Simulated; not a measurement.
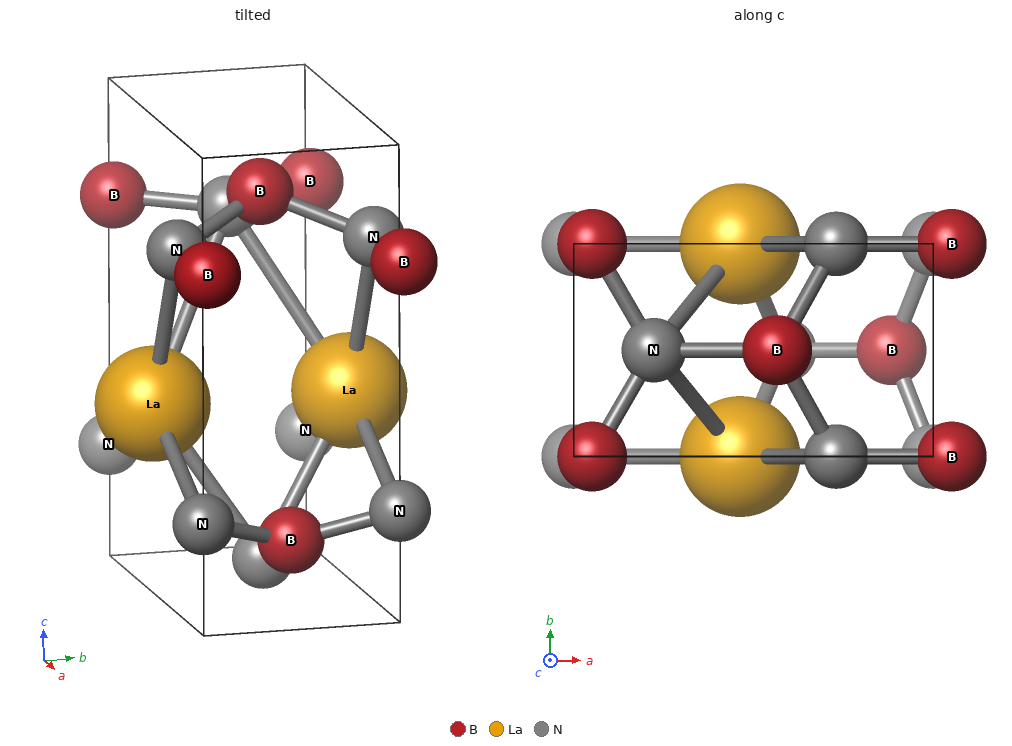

This ball-and-stick model is shown slightly off an axis and along the c axis. The conventional unit cell is outlined; an atom on or near a face, edge or corner is repeated at each equivalent position.

LaB₃N₄, space group Pm (No. 6), a = 4.513 Å, b = 2.668 Å, c = 6.415 Å, α = 90.00°, β = 90.63°, γ = 90.00°. The cell started as a structure type filled with these elements by a generator (whether the compound takes this form wasn't checked). Earlier steps of the study, as a rule a relaxation of our own, may have changed the cell and positions, so they can lie some per cent off the listed ones. It was run through an electronic-structure code as a DFT input.

This one geometry was computed with an electronic-structure code (DFT, plane waves, PAW) at three levels of theory: PBE, r2SCAN and PBE with spin-orbit coupling. It was relaxed beforehand with r2SCAN.

**Which level gives the highest pressure at this volume, and what does that say about its equilibrium volume?**

Highest: PBE (2.3 GPa) and PBE with spin-orbit coupling (2.3 GPa), which points to the largest equilibrium volume. Lowest, with the smallest volume: r2SCAN (-0.1 GPa). Levels within 0.5 GPa of each other can't be told apart.

**How does the band gap change with the level of theory?**

All levels give a metal.

**Collect the results in a table.**

| level | cutoff (eV) | k-mesh of the run's cell | gap (eV) | pressure (GPa) |
| --- | --- | --- | --- | --- |
| PBE | 420 | 6×10×4 | metal | 2.3 |
| r2SCAN | 500 | 6×10×4 | metal | -0.1 |
| PBE with spin-orbit coupling | 420 | 6×10×4 | metal | 2.3 |

Gaps are taken on the k-mesh, the band path or extra points of each run.

Time and hardware: 3 timed runs behind this (inputs of 8 atoms) needed 9.9 to 61 s of wall time each, on 4 threads of Arm Neoverse V2. Among them: PBE band structure, 9.9 s; r2SCAN single point, 14 s. Launch command: `dft run input.yaml --threads 4 --pin off --max-ram 6451MiB --backend cpu --events-out ev --progress --plain --runs-dir out`. Each time covers all that its run computed. The hosts were shared, and the program was a development build.
